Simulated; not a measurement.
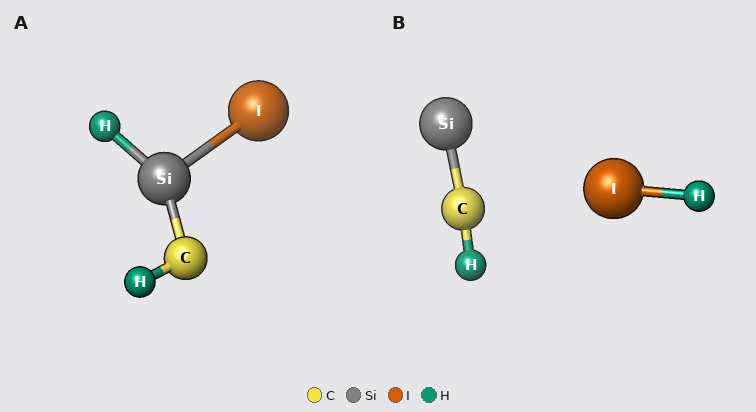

2 stationary structures of one formula. The species has charge −1 and is a spin singlet. Geometries: PBE0-D4/def2-TZVPD. Electronic energies: PBE-D4/def2-TZVPPD, without zero-point energy. No frequency run is at hand to confirm each as a minimum.

Rank them by energy, lowest first.

Answer. A is lowest (Cs); B lies 0.624 eV above it (Cs).

Give E(B) − E(A) in eV at these levels too: ωB97M-V/def2-TZVPPD; r2SCAN-D4/def2-TZVPPD; PBE-D4/def2-TZVPPD; PBE0-D4/def2-TZVPD; B3LYP-D4/def2-TZVPPD; RHF-CCSD(T) (frozen core)/def2-TZVPPD; PBE0-D4/def2-TZVPPD.

```csv
level,E(B) − E(A) (eV)
ωB97M-V/def2-TZVPPD,+0.686
r2SCAN-D4/def2-TZVPPD,+0.756
PBE-D4/def2-TZVPPD,+0.624
PBE0-D4/def2-TZVPD,+0.738
B3LYP-D4/def2-TZVPPD,+0.602
RHF-CCSD(T) (frozen core)/def2-TZVPPD,+0.614
PBE0-D4/def2-TZVPPD,+0.739
```

Run times: 14 timed runs behind this (inputs of 5 atoms) needed 2.5 to 72 s of wall time each (median 5.5 s), on 2 threads of Arm Neoverse V1. The hosts were shared, and the program was a development build.
